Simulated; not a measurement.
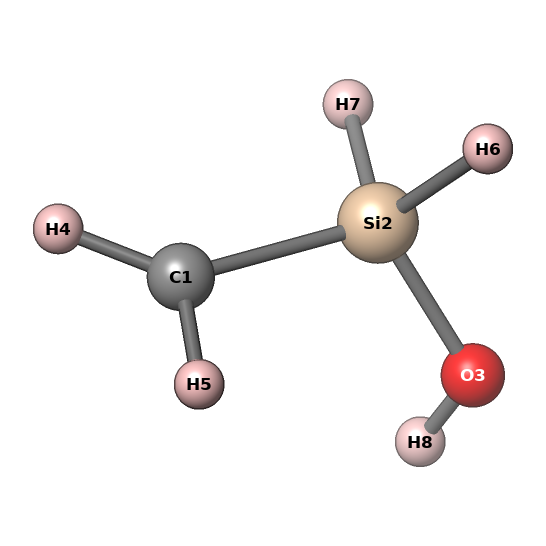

Figure made from data computed with an electronic-structure code.

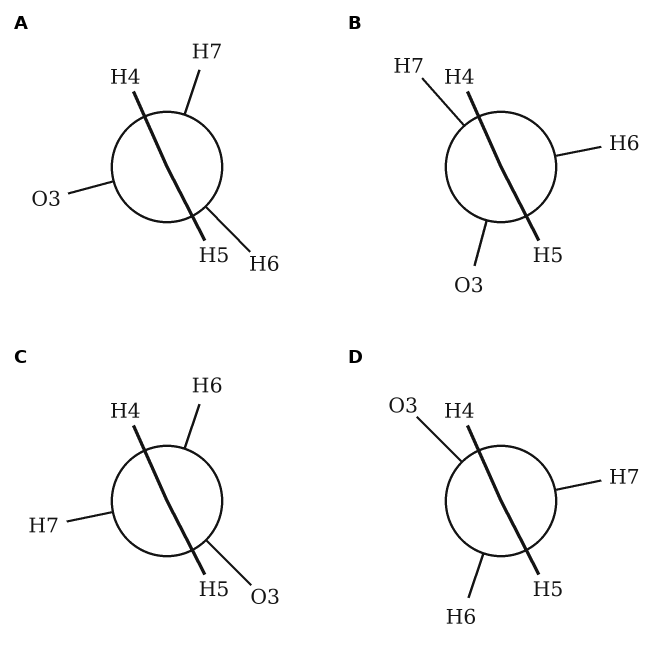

Distant atoms are faded towards the background colour. Bonds that would overlap in a projection are set slightly apart. Charge 0, doublet. Geometry: moved along internal coordinates away from the minimum.

**Which Newman projection shows the view along C1–Si2, with C1 in front?**

B. The torsion angle H4–C1–Si2–O3 is −141°, anticlinal.

Timing: the PBE-D4/def2-TZVPP run behind this (8 atoms in its input) took 7 s of wall time on 4 threads (processor not recorded). The program was a development build.
